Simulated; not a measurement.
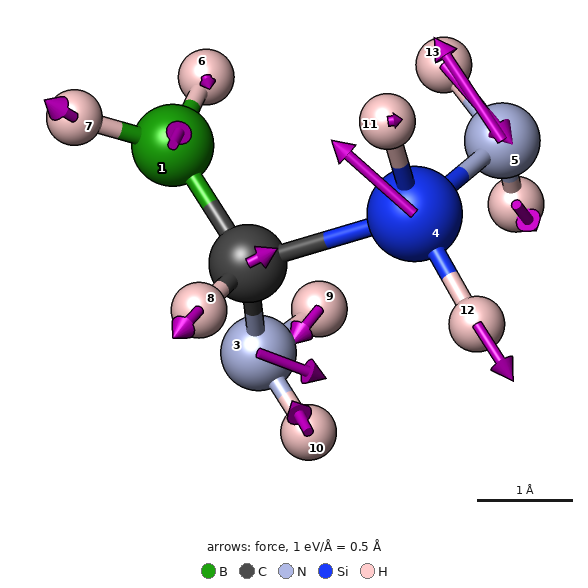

Starting geometry of CH9BN2Si (coarse preliminary run) with the computed forces as purple arrows. The picture is a ball-and-stick view, seen face on.

The start comes from a force field.

These are results of RKS PBE-D4/def2-SVP, not measurements. (force threshold 0.03 eV/Å; at most 200 steps)

Is this structure relaxed? If not, where do the atoms go?

It isn't relaxed: the largest force vector, on an N atom, is 2.65 eV/Å. The final displacements have little in common with the starting forces (cosine between the two patterns 0.04). The largest move after the best rigid fit is that of an H atom, 1.27 Å. By element the largest moves are H 1.27 Å, C 0.79 Å, Si 0.70 Å, B 0.69 Å, N 0.59 Å. Among the contacts that change: C–Si 1.952 → 2.794 Å, B–Si 2.866 → 2.028 Å, C–N 1.472 → 1.327 Å, H–Si 1.430 → 1.515 Å. New bonds form: B–Si (2.87 → 2.03 Å). Bonds break: C–Si (1.95 → 2.79 Å). Among the angles between lasting bonds that change: C–N–H 105.6° → 121.4°, B–C–N 110.4° → 125.5°, H–N–H 106.5° → 119.4°. The energy falls by 125.5 kJ/mol in 28 accepted moves (30 points after the start). The largest force component goes from 2.1 to 0.014 eV/Å. The line search rejected the trial steps at points 18, 24 of the run, counted from 0. Cost: 47 s on 4 threads of Arm Neoverse V1, with other jobs on the host.
